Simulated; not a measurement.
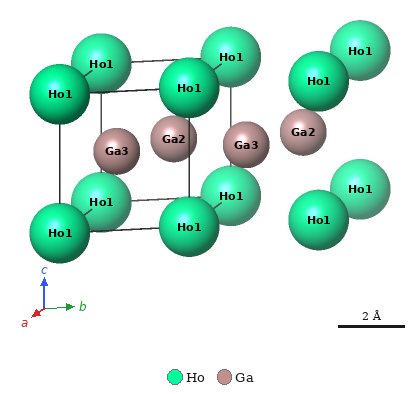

**Figure 1.** The input geometry (spheres-only view of the cell of the calculation, repeated 1 × 2 × 1, seen slightly off an axis; atoms are numbered from 1 in the order of the input). An atom can appear more than once, as a periodic image.

Run report: HoGa$_{2}$, single-point calculation

HoGa$_{2}$ (P6/mmm, 3 atoms in the cell), computed with DFT, PBEsol, paw_fr, spin-orbit coupling, Ueff = 7 eV on Ho f.

The structure was built on a prototype by a generator; it need not be a known phase. The run did not end well. Figures and captions count atoms from 1; the log counts them from 0 in places.

**Input**
```yaml
crystal:
  lattice:
    - [4.033658428725, -5.773508222945e-11, 0.0]
    - [-2.016829214312, 3.493250669494, 0.0]
    - [0.0, 0.0, 4.3674923227]
  atoms:
    - { symbol: Ho, position: [0.0, 0.0, 0.0], spin: 4.0, spin_axis: [0, 0, 1] }
    - { symbol: Ga, position: [0.3333333333333, 0.6666666666667, 0.5] }
    - { symbol: Ga, position: [0.6666666666667, 0.3333333333333, 0.5] }
basis:
  ecutwfc: 420
  ecutrho_ratio: 4
kpoints:
  mp_grid: { grid: [8, 8, 6] }
hamiltonian:
  xc: pbesol
  hubbard: { sites: [{ species: Ho, l: f, u_eff: 7.0 }] }
  pseudopotentials: { kind: paw_fr }
scf:
  occupations: { method: gaussian, width: 0.05 }
  algorithm: density_mixing
output:
  forces: true
  stress: true
magnetization:
  noncollinear: true
  spin_orbit: true
```

Hardware: 4 threads of Arm Neoverse V2, 112 GiB of memory available, shared host.

Run as:
```bash
dft run input.yaml --threads 4 --pin off --max-ram 9216MiB --backend cpu --events-out ev --progress --plain --runs-dir out
```

**The program's output**
```
Warning: output.stress: scf.convergence.dr2_threshold = 1e-7 eV (the SCF's general default) is looser than the 3e-10 eV advised for a printed stress (1e-10 eV for each atom of the cell: 3). What an SCF threshold leaves in a stress goes as its square root, and in the free energy as the threshold itself, and one threshold admits the most on a small cell: of the crystals measured, under no hybrid functional and no lock of the moments, on runs that ended without the residual-converged pass, on stresses that held no estimate of that error, the worst erred by over 100 MPa in a component at 1e-7 eV an atom and by under 5 at 1e-10. Set scf.convergence.dr2_threshold to 3e-10 eV or tighter. The threshold is an SCF's pass mark: one that does not reach it within its budget of iterations ends unconverged, or closes short of it on a stop that the run arms, and scf.convergence.dr2_threshold's page says what that costs each kind of run
Ho: projections on atomic orbitals take those of the free atom [Kr 4d10] 4f11 5s2 5p6 5d0 6s2, of charge +0.00 (hamiltonian.pseudopotentials.projection_atoms); the dataset's partial waves leave at most 4.4e-4 of an orbital's norm unspanned inside its sphere
Ga: projections on atomic orbitals take those of the free atom [Ar] 3d10 4s2 4p1, of charge +0.00 (hamiltonian.pseudopotentials.projection_atoms); the dataset's partial waves leave at most 2.3e-9 of an orbital's norm unspanned inside its sphere
Engine: dft, aarch64-unknown-linux-gnu
Pseudopotentials: kind: paw_fr
Pseudopotential: Ho, paw_fr, valence charge 21, recommended cutoff 420 eV (normal), Ho.paw#standard-fr
Pseudopotential: Ga, paw_fr, valence charge 13, recommended cutoff 420 eV (normal), Ga.paw#standard-fr
Functional definition: PBEsol
  exchange = pbesol_x
  correlation = pbesol_c
Crystal: 3 atoms, lattice volume = 61.541 Å³
Basis set: ecut = 420 eV, 1203 PW (Γ), exchange–correlation on 54×54×60 points (8 copies of the dense FFT grid, shifted against one another)
Bands: 58, of which v1, the nominal top of the filled ones, is band 47 counted from 1 (46 counted from 0)
Symmetry: 12 space group operations + 12 with time reversal
Magnetic group: BNS 191.240 (UNI 1470), of the structure as read, at distance tolerance 3.9e-5 Å
k-points: 40 of 384 (time reversal used)
Projection manifold: j_resolved (fully-relativistic pseudo-atomic orbitals)
Non-local potential: Ho, projectors of the file, l = 0: 3, l = 1: 4, l = 2: 4, l = 3: 6
Non-local potential: Ga, projectors of the file, l = 0: 2, l = 1: 4, l = 2: 6, l = 3: 2
PAW form: soft (Blöchl's): semilocal exchange-correlation on the pseudo side does not see the compensation charge
PAW frozen core: Ho, regenerated for the run's functional, and the local potential with it (the file was generated under x = pbe(κ = 0.804, μ = 0.2195149727645171), c = pbe(β = 0.06672455060314922))
PAW frozen core: Ga, regenerated for the run's functional, and the local potential with it (the file was generated under x = pbe(κ = 0.804, μ = 0.2195149727645171), c = pbe(β = 0.06672455060314922))
PAW one-centre angular grid: Ho, 590 points (default); XC on 64 Gauss nodes
PAW one-centre angular grid: Ga, 590 points (default); XC on 64 Gauss nodes
Initial density: superposition of atomic densities (chi_scale 0.1, normalization cell, long waves kept (reshape's long-wave potential 0.00 eV rms))
Starting moments: Σ|m| = 4 μB on 1 of 3 sites
Initial wavefunctions: pseudopotential atomic-orbital guess
Functional: x = pbesol(κ = 0.804, μ = 0.12345679012345678), c = pbesol(β = 0.046)
SCF iter   1: F=—  HF=-18702.538713 eV  |F-HF|=—  |Δ(HF+E_count)|=         —  Δρ=2.05e-1  dr2=3.50e0  dr2_m=5.93e0  ethr=3.10e-3  |M|=4.23e0 ∫|m|=4.28e0 μB  |m|>n=0.0e0 m-floor=0.0e0 τ_xc=2.9e-15 mc-row=0.0e0  β_m=1.00  ⟨swp⟩=5.9  Hψ=10164  notcnv=0  defer=4
preconditioner: auto → Kerker (q_TF=auto, 2.608 Å⁻¹)  [metal: Δε(μ)=0.037 eV  Ē_g=12.287 eV  σ=0.050 eV  W_gap=0.36  n_scr=20 (ndim 8)  ℏωp=31.8 eV  f_vac=0.000  D(μ)=6.15/eV (n_scr^D=82)]
spin=Noncollinear: Kerker preconditioning applied to the charge; magnetization (m_x, m_y, m_z) channels mix plain (no charge-response kernel on spin).
SCF iter   2: F=—  HF=-18703.877047 eV  |F-HF|=—  |Δ(HF+E_count)|=    1.34e0  Δρ=1.09e-1  dr2=4.35e0  dr2_m=1.70e0  ethr=3.10e-3  |M|=3.17e0 ∫|m|=3.19e0 μB  |m|>n=0.0e0 m-floor=0.0e0 τ_xc=6.6e-4 mc-row=0.0e0  β_m=0.30  ⟨swp⟩=3.2  Hψ=5132  notcnv=0  defer=138
SCF iter   3: F=—  HF=-18705.663956 eV  |F-HF|=—  |Δ(HF+E_count)|=    1.79e0  Δρ=2.64e-2  dr2=3.26e-1  dr2_m=3.41e-2  ethr=3.10e-3  |M|=3.65e0 ∫|m|=3.69e0 μB  |m|>n=0.0e0 m-floor=0.0e0 τ_xc=6.4e-4 mc-row=0.0e0  β_m=0.30  ⟨swp⟩=5.3  Hψ=5389  notcnv=0  defer=164
SCF iter   4: F=—  HF=-18706.904749 eV  |F-HF|=—  |Δ(HF+E_count)|=    1.24e0  Δρ=6.65e-2  dr2=2.28e0  dr2_m=2.67e-1  ethr=6.93e-4  |M|=4.04e0 ∫|m|=4.10e0 μB  |m|>n=0.0e0 m-floor=0.0e0 τ_xc=6.7e-4 mc-row=0.0e0  β_m=1.00  ⟨swp⟩=3.6  Hψ=5111  notcnv=0  defer=156
SCF iter   5: F=—  HF=-18707.171164 eV  |F-HF|=—  |Δ(HF+E_count)|=   2.66e-1  Δρ=3.83e-2  dr2=8.52e-1  dr2_m=5.29e-3  ethr=6.93e-4  |M|=4.03e0 ∫|m|=4.08e0 μB  |m|>n=0.0e0 m-floor=0.0e0 τ_xc=1.0e-3 mc-row=0.0e0  β_m=0.30  ⟨swp⟩=4.6  Hψ=5968  notcnv=0  defer=142
SCF iter   6: F=—  HF=-18707.639863 eV  |F-HF|=—  |Δ(HF+E_count)|=   4.69e-1  Δρ=2.82e-2  dr2=4.90e-1  dr2_m=4.05e-3  ethr=6.93e-4  |M|=4.03e0 ∫|m|=4.09e0 μB  |m|>n=0.0e0 m-floor=0.0e0 τ_xc=1.1e-3 mc-row=0.0e0  β_m=1.00  ⟨swp⟩=3.1  Hψ=5103  notcnv=0  defer=143
SCF iter   7: F=—  HF=-18707.818152 eV  |F-HF|=—  |Δ(HF+E_count)|=   1.78e-1  Δρ=1.24e-2  dr2=9.81e-2  dr2_m=3.02e-3  ethr=6.93e-4  |M|=4.04e0 ∫|m|=4.09e0 μB  |m|>n=0.0e0 m-floor=0.0e0 τ_xc=1.3e-3 mc-row=0.0e0  β_m=1.00  ⟨swp⟩=3.4  Hψ=4746  notcnv=0  defer=140
SCF iter   8: F=—  HF=-18707.941681 eV  |F-HF|=—  |Δ(HF+E_count)|=   1.24e-1  Δρ=4.48e-3  dr2=1.38e-2  dr2_m=2.19e-3  ethr=2.09e-4  |M|=4.04e0 ∫|m|=4.09e0 μB  |m|>n=0.0e0 m-floor=0.0e0 τ_xc=1.3e-3 mc-row=0.0e0  β_m=0.30  ⟨swp⟩=3.1  Hψ=4974  notcnv=0  defer=208
SCF iter   9: F=—  HF=-18708.022055 eV  |F-HF|=—  |Δ(HF+E_count)|=   8.04e-2  Δρ=1.31e-2  dr2=8.96e-2  dr2_m=1.37e-2  ethr=2.94e-5  |M|=4.00e0 ∫|m|=4.03e0 μB  |m|>n=0.0e0 m-floor=0.0e0 τ_xc=1.3e-3 mc-row=0.0e0  β_m=0.30  ⟨swp⟩=3.6  Hψ=4948  notcnv=0  defer=206
SCF iter  10: F=—  HF=-18708.044740 eV  |F-HF|=—  |Δ(HF+E_count)|=   2.27e-2  Δρ=2.08e-3  dr2=5.38e-4  dr2_m=1.57e-3  ethr=2.94e-5  |M|=4.03e0 ∫|m|=4.08e0 μB  |m|>n=0.0e0 m-floor=0.0e0 τ_xc=1.2e-3 mc-row=0.0e0  β_m=1.00  ⟨swp⟩=3.2  Hψ=4977  notcnv=0  defer=156
SCF iter  11: F=—  HF=-18708.071769 eV  |F-HF|=—  |Δ(HF+E_count)|=   2.70e-2  Δρ=1.82e-3  dr2=1.43e-3  dr2_m=9.42e-4  ethr=1.14e-6  |M|=4.02e0 ∫|m|=4.08e0 μB  |m|>n=0.0e0 m-floor=0.0e0 τ_xc=1.3e-3 mc-row=0.0e0  β_m=0.30  ⟨swp⟩=2.8  Hψ=4428  notcnv=0  defer=155
SCF iter  12: F=—  HF=-18708.087177 eV  |F-HF|=—  |Δ(HF+E_count)|=   1.54e-2  Δρ=1.62e-3  dr2=4.33e-5  dr2_m=7.87e-4  ethr=1.14e-6  |M|=4.02e0 ∫|m|=4.08e0 μB  |m|>n=0.0e0 m-floor=0.0e0 τ_xc=1.3e-3 mc-row=0.0e0  β_m=0.30  ⟨swp⟩=2.1  Hψ=4281  notcnv=0  defer=155
Mixer restart at iter 12: flushing history
spin-set hold released at iteration 12 (site moments contracting): the magnetisation degrees of freedom join the quasi-Newton model from the next iteration; the mixer history was flushed
SCF iter  13: F=—  HF=-18708.095882 eV  |F-HF|=—  |Δ(HF+E_count)|=   8.71e-3  Δρ=1.44e-3  dr2=1.65e-5  dr2_m=7.14e-4  ethr=9.21e-8  |M|=4.02e0 ∫|m|=4.07e0 μB  |m|>n=0.0e0 m-floor=0.0e0 τ_xc=1.3e-3 mc-row=0.0e0  β_m=0.65  ⟨swp⟩=2.9  Hψ=5330  notcnv=0  defer=156
SCF iter  14: F=—  HF=-18708.109399 eV  |F-HF|=—  |Δ(HF+E_count)|=   1.35e-2  Δρ=1.72e-3  dr2=6.86e-5  dr2_m=6.11e-4  ethr=3.52e-8  |M|=4.00e0 ∫|m|=4.06e0 μB  |m|>n=0.0e0 m-floor=0.0e0 τ_xc=1.4e-3 mc-row=0.0e0  β_m=0.82  ⟨swp⟩=3.4  Hψ=6147  notcnv=0  defer=156
SCF iter  15: F=—  HF=-18708.111447 eV  |F-HF|=—  |Δ(HF+E_count)|=   2.05e-3  Δρ=1.50e-3  dr2=1.59e-4  dr2_m=4.47e-4  ethr=3.52e-8  |M|=3.99e0 ∫|m|=4.05e0 μB  |m|>n=0.0e0 m-floor=0.0e0 τ_xc=1.4e-3 mc-row=0.0e0  β_m=0.50  ⟨swp⟩=3.3  Hψ=6531  notcnv=0  defer=160
SCF iter  16: F=—  HF=-18708.114049 eV  |F-HF|=—  |Δ(HF+E_count)|=   2.60e-3  Δρ=7.12e-4  dr2=5.83e-7  dr2_m=1.06e-4  ethr=3.52e-8  |M|=3.97e0 ∫|m|=4.03e0 μB  |m|>n=0.0e0 m-floor=0.0e0 τ_xc=1.5e-3 mc-row=0.0e0  β_m=0.86  ⟨swp⟩=3.2  Hψ=6079  notcnv=0  defer=162
SCF iter  17: F=—  HF=-18708.115086 eV  |F-HF|=—  |Δ(HF+E_count)|=   1.04e-3  Δρ=1.82e-4  dr2=1.01e-6  dr2_m=4.72e-6  ethr=1.24e-9  |M|=3.95e0 ∫|m|=4.01e0 μB  |m|>n=0.0e0 m-floor=0.0e0 τ_xc=1.6e-3 mc-row=0.0e0  β_m=0.93  ⟨swp⟩=4.1  Hψ=7065  notcnv=0  defer=161
SCF iter  18: F=—  HF=-18708.115087 eV  |F-HF|=—  |Δ(HF+E_count)|=   1.69e-6  Δρ=3.15e-5  dr2=3.53e-7  dr2_m=1.79e-7  ethr=1.24e-9  |M|=3.95e0 ∫|m|=4.01e0 μB  |m|>n=0.0e0 m-floor=0.0e0 τ_xc=1.6e-3 mc-row=0.0e0  β_m=0.91  ⟨swp⟩=3.3  Hψ=5081  notcnv=0  defer=161
SCF iter  19: F=—  HF=-18708.115089 eV  |F-HF|=—  |Δ(HF+E_count)|=   1.37e-6  Δρ=2.70e-5  dr2=2.14e-7  dr2_m=2.31e-8  ethr=7.52e-10  |M|=3.95e0 ∫|m|=4.01e0 μB  |m|>n=0.0e0 m-floor=0.0e0 τ_xc=1.6e-3 mc-row=0.0e0  β_m=0.78  ⟨swp⟩=3.0  Hψ=4536  notcnv=0  defer=161
SCF iter  20: F=—  HF=-18708.115089 eV  |F-HF|=—  |Δ(HF+E_count)|=   1.01e-7  Δρ=6.57e-6  dr2=1.62e-8  dr2_m=6.44e-9  ethr=2.13e-10  |M|=3.95e0 ∫|m|=4.01e0 μB  |m|>n=0.0e0 m-floor=0.0e0 τ_xc=1.6e-3 mc-row=0.0e0  β_m=0.89  ⟨swp⟩=11.9  Hψ=13513  notcnv=0
SCF iter  21: F=—  HF=-18708.115089 eV  |F-HF|=—  |Δ(HF+E_count)|=   6.19e-7  Δρ=3.17e-6  dr2=1.09e-9  dr2_m=1.16e-9  ethr=3.44e-11  |M|=3.95e0 ∫|m|=4.01e0 μB  |m|>n=0.0e0 m-floor=0.0e0 τ_xc=1.6e-3 mc-row=0.0e0  β_m=0.95  ⟨swp⟩=4.3  Hψ=8002  notcnv=0
SCF iter  22: F=—  HF=-18708.115090 eV  |F-HF|=—  |Δ(HF+E_count)|=   4.51e-7  Δρ=3.91e-6  dr2=7.37e-10  dr2_m=2.30e-9  ethr=2.31e-12  |M|=3.95e0 ∫|m|=4.01e0 μB  |m|>n=0.0e0 m-floor=0.0e0 τ_xc=1.6e-3 mc-row=0.0e0  β_m=0.97  ⟨swp⟩=4.1  Hψ=7750  notcnv=0
SCF iter  23: F=—  HF=-18708.115090 eV  |F-HF|=—  |Δ(HF+E_count)|=   3.07e-7  Δρ=2.84e-6  dr2=5.41e-10  dr2_m=1.25e-9  ethr=1.57e-12  |M|=3.95e0 ∫|m|=4.01e0 μB  |m|>n=0.0e0 m-floor=0.0e0 τ_xc=1.6e-3 mc-row=0.0e0  β_m=0.47  ⟨swp⟩=3.8  Hψ=5986  notcnv=0
SCF iter  24: F=-18708.115092 eV  HF=-18708.115092 eV  |F-HF|=2.02e-7  |Δ(HF+E_count)|=   2.14e-6  Δρ=3.25e-6  dr2=9.29e-10  dr2_m=1.44e-9  ethr=1.15e-12  |M|=3.95e0 ∫|m|=4.01e0 μB  |m|>n=0.0e0 m-floor=0.0e0 τ_xc=1.6e-3 mc-row=0.0e0  β_m=0.80  ⟨swp⟩=5.1  Hψ=8018  notcnv=0
SCF iter  25: F=-18708.115096 eV  HF=-18708.115096 eV  |F-HF|=2.73e-7  |Δ(HF+E_count)|=   3.78e-6  Δρ=3.84e-6  dr2=1.27e-9  dr2_m=1.98e-9  ethr=1.15e-12  |M|=3.95e0 ∫|m|=4.01e0 μB  |m|>n=0.0e0 m-floor=0.0e0 τ_xc=1.6e-3 mc-row=0.0e0  β_m=0.97  ⟨swp⟩=5.2  Hψ=8230  notcnv=0
SCF iter  26: F=-18708.115106 eV  HF=-18708.115105 eV  |F-HF|=4.37e-7  |Δ(HF+E_count)|=   9.30e-6  Δρ=5.18e-6  dr2=3.76e-9  dr2_m=3.09e-9  ethr=1.15e-12  |M|=3.95e0 ∫|m|=4.01e0 μB  |m|>n=0.0e0 m-floor=0.0e0 τ_xc=1.6e-3 mc-row=0.0e0  β_m=1.00  ⟨swp⟩=5.9  Hψ=8494  notcnv=0
SCF iter  27: F=-18708.115130 eV  HF=-18708.115129 eV  |F-HF|=8.85e-7  |Δ(HF+E_count)|=   2.40e-5  Δρ=7.00e-6  dr2=4.84e-9  dr2_m=6.29e-9  ethr=1.15e-12  |M|=3.95e0 ∫|m|=4.01e0 μB  |m|>n=0.0e0 m-floor=0.0e0 τ_xc=1.6e-3 mc-row=0.0e0  β_m=1.00  ⟨swp⟩=6.3  Hψ=8827  notcnv=0
SCF iter  28: F=-18708.115199 eV  HF=-18708.115197 eV  |F-HF|=2.13e-6  |Δ(HF+E_count)|=   6.79e-5  Δρ=1.06e-5  dr2=8.15e-9  dr2_m=1.52e-8  ethr=1.15e-12  |M|=3.95e0 ∫|m|=4.01e0 μB  |m|>n=0.0e0 m-floor=0.0e0 τ_xc=1.6e-3 mc-row=0.0e0  β_m=1.00  ⟨swp⟩=7.2  Hψ=9500  notcnv=0
SCF iter  29: F=-18708.115409 eV  HF=-18708.115403 eV  |F-HF|=5.33e-6  |Δ(HF+E_count)|=   2.06e-4  Δρ=2.49e-5  dr2=1.50e-7  dr2_m=4.31e-8  ethr=1.15e-12  |M|=3.95e0 ∫|m|=4.01e0 μB  |m|>n=0.0e0 m-floor=0.0e0 τ_xc=1.6e-3 mc-row=0.0e0  β_m=1.00  ⟨swp⟩=7.9  Hψ=10896  notcnv=0
SCF iter  30: F=-18708.116066 eV  HF=-18708.116050 eV  |F-HF|=1.59e-5  |Δ(HF+E_count)|=   6.47e-4  Δρ=2.74e-5  dr2=4.22e-8  dr2_m=1.42e-7  ethr=1.15e-12  |M|=3.95e0 ∫|m|=4.01e0 μB  |m|>n=0.0e0 m-floor=0.0e0 τ_xc=1.6e-3 mc-row=0.0e0  β_m=0.75  ⟨swp⟩=2.0  Hψ=12523  notcnv=0
```

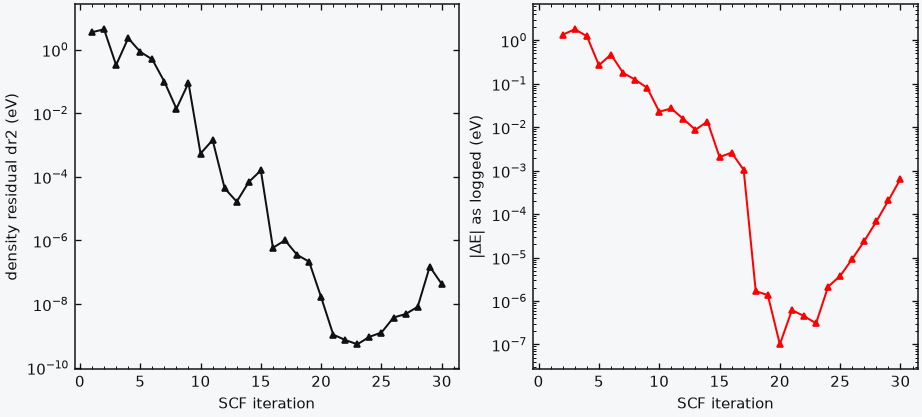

**Figure 2.** Convergence of the self-consistent field: density residual dr2 and size of the energy change against the SCF iteration. The run ended after 30 iterations.

```
Error: SIGTERM received: cancelled by the caller after 30 completed SCF iterations
```

**Outcome**

| quantity | value |
| --- | --- |
| outcome | stopped at the time limit |
| space group (tolerance 0.01 Å) | P6/mmm (191) |
| wall time | 58 s (CPU time 3.4 min) |
| peak memory | 1 GiB |

**What went wrong**

Settings chosen away from the usual ones: hamiltonian.pseudopotentials = {"kind": "paw_fr"}, magnetization = {"noncollinear": true, "spin_orbit": true}, scf.algorithm = "density_mixing". The run was cut off by its time limit, so the output is incomplete. The program warns: the SCF threshold is looser than advised for the printed stress; cancelled by the caller after 30 completed SCF iterations.
